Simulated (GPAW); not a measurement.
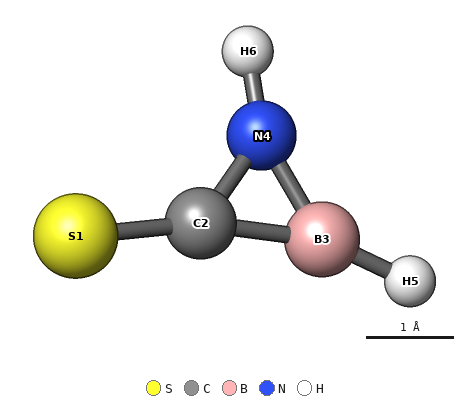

Fig. 1: The structure as given in the input (ball-and-stick view, seen at a tilt; atoms are numbered from 1 in the order of the input). Bond lengths as drawn: B–C 1.51 Å, B–H 1.15 Å, B–N 1.39 Å, C–N 1.38 Å, C–S 1.61 Å and H–N 1.01 Å.

**Property calculation, with input and output: CH₂BNS**

- system: CH₂BNS
- method: PBE/real-space grid, RKS, scalar-relativistic datasets (GPAW 26.7.0)

The geometry comes from this level: GFN2-xTB.

### Input (calc.py)
```python
import numpy as np
from ase.io import read
from ase.units import Debye
from gpaw import GPAW

atoms = read("run.sdf")
atoms.center(vacuum=4.5)

calculator = GPAW(mode="fd", xc="PBE", h=0.18, maxiter=100, symmetry="off", txt="-")
atoms.calc = calculator

energy = atoms.get_potential_energy()
print(f"Energy = {energy:.5f} eV")
forces = atoms.get_forces()
print("Forces (eV/Ang)")
for symbol, f in zip(atoms.symbols, forces):
    print(f'{symbol:2} {f[0]:9.4f} {f[1]:9.4f} {f[2]:9.4f}')
dipole = atoms.get_dipole_moment() / Debye
print(f"Dipole = {np.linalg.norm(dipole):.3f} D")
homo, lumo = calculator.get_homo_lumo()
print(f"HOMO                    {homo:.3f} eV")
print(f"LUMO = {lumo:.3f} eV")
print(f"Gap: {lumo - homo:.3f} eV")
```

### File run.sdf
```

     RDKit          3D

  6  6  0  0  0  0  0  0  0  0999 V2000
   -0.2746   -1.9572    1.2604 S   0  0  0  0  0  0  0  0  0  0  0  0
    0.0260   -0.7145    0.2858 C   0  0  0  0  0  0  0  0  0  0  0  0
    0.5565    0.2403   -0.7519 B   0  0  0  0  0  0  0  0  0  0  0  0
   -0.4201    0.5856    0.1677 N   0  0  0  0  0  0  0  0  0  0  0  0
    1.1854    0.6690   -1.6135 H   0  0  0  0  0  0  0  0  0  0  0  0
   -1.0733    1.1768    0.6514 H   0  0  0  0  0  0  0  0  0  0  0  0
  2  1  2  0
  3  2  1  0
  4  3  1  0
  4  2  1  0
  5  3  1  0
  6  4  1  0
M  END
$$$$
```

Machine: 1 thread of Arm Neoverse V1, 24 GiB of memory available, shared host.

Run as:
```bash
python3 calc.py
```

### The program's output
```
__  _  _
 | _ |_)|_||  |
 |__||  | ||/\| - 26.7.0

units:  Angstrom and eV
cores:  1
OpenMP: False

Versions:
  Python: 3.12.14
  ASE:    3.29.0
  Numpy:  2.5.5
  Scipy:  1.18.1
  Libxc:  7.0.0

        _gpaw.cpython-312-aarch64-linux-gnu.so

Input parameters:
  mode=FD(),
  h=0.18,
  maxiter=100,
  symmetry=Symmetry(point_group=False, time_reversal=False),
  xc=XC(name='PBE')

Diagonalizing LCAO Hamiltonian
Converting LCAO to fd mode
        .---------------------------.
       /|                           |
      / |                           |
     /  |                           |
    /   |                           |
   /    |                           |
  /     |                           |
 *      |                           |
 |      |                           |
 |      |        H                  |
 |      |        SN                 |
 |      |         C B               |
 |      |             H             |
 |      |                           |
 |      |                           |
 |      .---------------------------.
 |     /                           /
 |    /                           /
 |   /                           /
 |  /                           /
 | /                           /
 |/                           /
 *---------------------------*

Atoms  # Å, Bohr magnetons
|   | symbol |        x |        y |        z |    initial magnetic moments |
|---|--------|----------|----------|----------|-----------------------------|
| 0 |      S | 5.298700 | 4.500000 | 7.373900 | ( 0.0000,  0.0000,  0.0000) |
| 1 |      C | 5.599300 | 5.742700 | 6.399300 | ( 0.0000,  0.0000,  0.0000) |
| 2 |      B | 6.129800 | 6.697500 | 5.361600 | ( 0.0000,  0.0000,  0.0000) |
| 3 |      N | 5.153200 | 7.042800 | 6.281200 | ( 0.0000,  0.0000,  0.0000) |
| 4 |      H | 6.758700 | 7.126200 | 4.500000 | ( 0.0000,  0.0000,  0.0000) |
| 5 |      H | 4.500000 | 7.634000 | 6.764900 | ( 0.0000,  0.0000,  0.0000) |

Unit cell  # Å
| periodic |         x |         y |         z |   lengths |    angles |
|----------|-----------|-----------|-----------|-----------|-----------|
|       no | 11.258700 |  0.000000 |  0.000000 | 11.258700 | 90.000000 |
|       no |  0.000000 | 12.134000 |  0.000000 | 12.134000 | 90.000000 |
|       no |  0.000000 |  0.000000 | 11.873900 | 11.873900 | 90.000000 |

Number of symmetries: 1
Symmetry operations  # r_c * U_cc + t_c -> r_c
|   | kind |            matrix            |
|---|------|------------------------------|
| 0 |  E   |  1, 0, 0,  0, 1, 0,  0, 0, 1 |

BZ-sampling:
  Number of BZ points: 1
  Number of IBZ points: 1

  Monkhorst-Pack size: [1, 1, 1]
  Monkhorst-Pack shift: [0, 0, 0]

K-points  # in reciprocal-cell coordinates
|   |                                coordinates |     weight |
|---|--------------------------------------------|------------|
| 0 | (  0.00000000,   0.00000000,   0.00000000) | 1.00000000 |

Uniform wave function grid shape: (np.int64(63), np.int64(67), np.int64(63))
Spin-components: 1 (collinear spins)
Bands:           16
Projectors:      26
Spin-degeneracy: 2
Datatype:        float64

  Storage: CPU
  Wave functions: 34_038_144 bytes (34_038_144 per core)

Parallelization:
  kpt:    1
  domain: 1
  band:   1

Density:
  Valence electrons: 20.0
  Components: 1
  Grid points: [64 68 64]
  Charge: 0.0  # |e|

Potential:
  Grid points: [64 68 64]

species:
  S:
    name:    Sulfur
    Z:       16.0
    valence: 6
    core:    10
    charge:  0.0  # [|e|]
    file:    S.PBE.gz
    compensation charges:
      type: gauss
      rc: 0.24  # [Å]
      lmax: 2
    cutoffs:
      filter: 1.77  # [Å]
      core: 1.66  # [Å]
    projectors
    | kind |    occ | energy [eV] | rcut [Å] |
    |------|--------|-------------|----------|
    |   3s |  2.000 |     -17.254 |    0.974 |
    |   3p |  4.000 |      -7.008 |    0.979 |
    |    s |        |       9.957 |    0.974 |
    |    p |        |      20.203 |    0.979 |
    |    d |        |       0.000 |    0.900 |

    Using partial waves for S as LCAO basis

  C:
    name:    Carbon
    Z:       6.0
    valence: 4
    core:    2
    charge:  0.0  # [|e|]
    file:    C.PBE.gz
    compensation charges:
      type: gauss
      rc: 0.20  # [Å]
      lmax: 2
    cutoffs:
      filter: 1.14  # [Å]
      core: 1.14  # [Å]
    projectors
    | kind |    occ | energy [eV] | rcut [Å] |
    |------|--------|-------------|----------|
    |   2s |  2.000 |     -13.751 |    0.635 |
    |   2p |  2.000 |      -5.284 |    0.635 |
    |    s |        |      13.461 |    0.635 |
    |    p |        |      21.927 |    0.635 |
    |    d |        |       0.000 |    0.635 |

    Using partial waves for C as LCAO basis

  B:
    name:    Boron
    Z:       5.0
    valence: 3
    core:    2
    charge:  0.0  # [|e|]
    file:    B.PBE.gz
    compensation charges:
      type: gauss
      rc: 0.20  # [Å]
      lmax: 2
    cutoffs:
      filter: 1.14  # [Å]
      core: 1.38  # [Å]
    projectors
    | kind |    occ | energy [eV] | rcut [Å] |
    |------|--------|-------------|----------|
    |   2s |  2.000 |      -9.443 |    0.635 |
    |   2p |  1.000 |      -3.606 |    0.635 |
    |    s |        |      17.768 |    0.635 |
    |    p |        |      23.605 |    0.635 |
    |    d |        |       0.000 |    0.635 |

    Using partial waves for B as LCAO basis

  N:
    name:    Nitrogen
    Z:       7.0
    valence: 5
    core:    2
    charge:  0.0  # [|e|]
    file:    N.PBE.gz
    compensation charges:
      type: gauss
      rc: 0.18  # [Å]
      lmax: 2
    cutoffs:
      filter: 1.11  # [Å]
      core: 0.96  # [Å]
    projectors
    | kind |    occ | energy [eV] | rcut [Å] |
    |------|--------|-------------|----------|
    |   2s |  2.000 |     -18.583 |    0.603 |
    |   2p |  3.000 |      -7.089 |    0.529 |
    |    s |        |       8.629 |    0.603 |
    |    p |        |      20.123 |    0.529 |
    |    d |        |       0.000 |    0.577 |

    Using partial waves for N as LCAO basis

  H:
    name:    Hydrogen
    Z:       1.0
    valence: 1
    core:    0
    charge:  0.0  # [|e|]
    file:    H.PBE.gz
    compensation charges:
      type: gauss
      rc: 0.15  # [Å]
      lmax: 2
    cutoffs:
      filter: 0.85  # [Å]
      core: 0.53  # [Å]
    projectors
    | kind |    occ | energy [eV] | rcut [Å] |
    |------|--------|-------------|----------|
    |   1s |  1.000 |      -6.494 |    0.476 |
    |    s |        |      20.717 |    0.476 |
    |    p |        |       0.000 |    0.476 |

    Using partial waves for H as LCAO basis

Reference energy: -14061.439409  # eV

eigensolver:
  PPCG
  Converge bands: occupied
  niter=2

density mixing:
  MSR1-Mixer
  Pratt-step length: 0.05
  Maximum mixing coefficient: 0.75
  Old densities: 10
  SVD Regularization: 0.005
  Good broyden scale: 1.0
  Trust region scale: 1.0
  Backstep threshold: 4.0
  History deletion threshold: 6.0
  Fourier metric: weight=20.0, sigma=0.015

occupation numbers:
  # Zero width

FastPoissonSolver using
    Stencil: 6*3+1=19 point O(h^6) finite-difference Laplacian
    FFT axes: []
    FST axes: [np.int64(0), np.int64(2), np.int64(1)]

xc functional:
  name: PBE with 2 nearest neighbor stencil
interpolation: tri-quintic # 5. degree polynomial

Initialization done in: 2.139 s

convergence criteria:
- Maximum [total energy] change in last 3 cyles: 0.0005 eV / valence electron
- Maximum integral of absolute [dens]ity change: 0.0001 electrons / valence electron
- Maximum integral of absolute [eigenst]ate change: 4e-08 eV^2 / valence electron
maximum number of iterations: 100

SCF iterations
|iter     |     time |      energy | eigst |  dens |
|---------|----------|-------------|-------|-------|
|iter:   1| 00:00:03 |  -36.267170 | +1.23 |       |
|iter:   2| 00:00:04 |  -35.808568 | +0.06 | -0.70 |
|iter:   3| 00:00:06 |  -33.519247 | +0.44 | -0.74 |
|iter:   4| 00:00:07 |  -33.409813 | +0.06 | -1.21 |
|iter:   5| 00:00:09 |  -33.399087 | -0.85 | -1.63 |
|iter:   6| 00:00:10 |  -33.396996 | -1.52 | -1.88 |
|iter:   7| 00:00:12 |  -33.397236c| -2.39 | -2.46 |
|iter:   8| 00:00:13 |  -33.397310c| -3.14 | -2.76 |
|iter:   9| 00:00:14 |  -33.397317c| -3.88 | -3.20 |
|iter:  10| 00:00:16 |  -33.397319c| -4.51 | -3.82 |
|iter:  11| 00:00:17 |  -33.397320c| -5.10 | -4.22c|
|iter:  12| 00:00:19 |  -33.397320c| -5.65 | -4.83c|
|iter:  13| 00:00:20 |  -33.397320c| -6.18 | -5.02c|
|iter:  14| 00:00:22 |  -33.397320c| -6.65 | -5.39c|
|iter:  15| 00:00:23 |  -33.397320c| -7.16 | -5.67c|
|iter:  16| 00:00:25 |  -33.397320c| -7.61c| -5.92c|

Converged in 16 steps
SCF loop duration: 22.493 s (1.406 s/step)
Energy contributions relative to reference atoms: (reference = -14061.439409)

Energy contributions:
  Kinetic:          38.372022
  Coulomb:         -39.741051
  Zero:              0.658942
  External:          0.000000
  Xc:              -32.687233
  Entropy:           0.000000
  Spinorbit:         0.000000
  ----------------------------
  Free energy:     -33.397320
  Extrapolated:    -33.397320

dipole moment: (-0.073899, 0.760697, -0.279337)  # |e|*Ang

Fermi level: -3.899
Eigenvalues  # (at kpt = [0.000, 0.000, 0.000])
| band index |      eig [eV] | occ [0-2] |
|------------|---------------|-----------|
|          0 |       -24.963 |     2.000 |
|        ... |               |           |
|          2 |       -16.890 |     2.000 |
|          3 |       -12.667 |     2.000 |
|          4 |       -11.112 |     2.000 |
|          5 |       -10.693 |     2.000 |
|          6 |        -9.725 |     2.000 |
|          7 |        -8.676 |     2.000 |
|          8 |        -6.530 |     2.000 |
|          9 |        -5.085 |     2.000 |
|         10 |        -2.713 |     0.000 |
|         11 |        -1.424 |     0.000 |
|         12 |        -0.616 |     0.000 |
|         13 |         0.306 |     0.000 |
|         14 |         0.594 |     0.000 |
|         15 |         0.765 |     0.000 |

Gap: 2.372 eV
Transition (v -> c):
  (s=0, k=0, n=9, [0.00, 0.00, 0.00]) -> (s=0, k=0, n=10, [0.00, 0.00, 0.00])
No difference between direct/indirect transitions
vacuum-level: 0.000  # V
Energy = -33.39732 eV

Forces  # eV/Ang
|        x |        y |        z |
|----------|----------|----------|
| -0.06259 | -0.55663 |  0.28735 |  # S    0
| -0.04642 | -0.18601 |  0.20160 |  # C    1
| -0.19133 | -0.10022 |  0.28219 |  # B    2
|  0.19720 |  0.09016 | -0.26564 |  # N    3
|  0.52969 |  0.33723 | -0.75841 |  # H    4
| -0.46276 |  0.43512 |  0.31719 |  # H    5

Force computation time: 0.075  # s
Forces (eV/Ang)
S    -0.0626   -0.5566    0.2874
C    -0.0464   -0.1860    0.2016
B    -0.1913   -0.1002    0.2822
N     0.1972    0.0902   -0.2656
H     0.5297    0.3372   -0.7584
H    -0.4628    0.4351    0.3172
Dipole = 3.908 D
HOMO                    -5.085 eV
LUMO = -2.713 eV
Gap: 2.372 eV
```

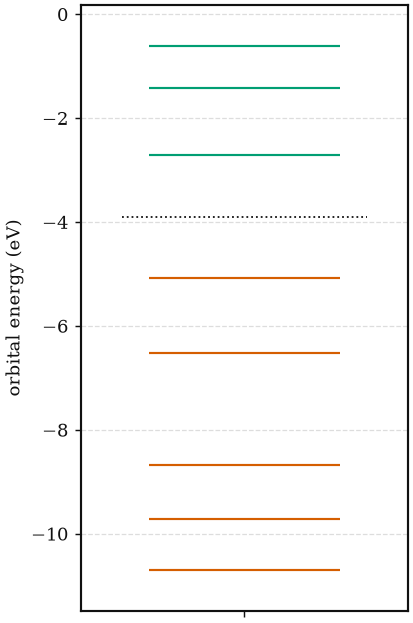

Fig. 2: Orbital energies near the frontier; the dotted line parts filled from empty levels, and levels within 0.02 eV of each other stand side by side. Highest filled −5.09 eV, lowest empty −2.71 eV, 2.38 eV apart.

### Summary

- outcome: converged
- energy relative to the program's reference atoms: −33.3973 eV
- largest force: 0.985 eV/Å
- HOMO: −5.09 eV
- LUMO: −2.71 eV
- dipole moment: 3.91 D
- wall time: 25 s
- peak memory: 0.71 GiB
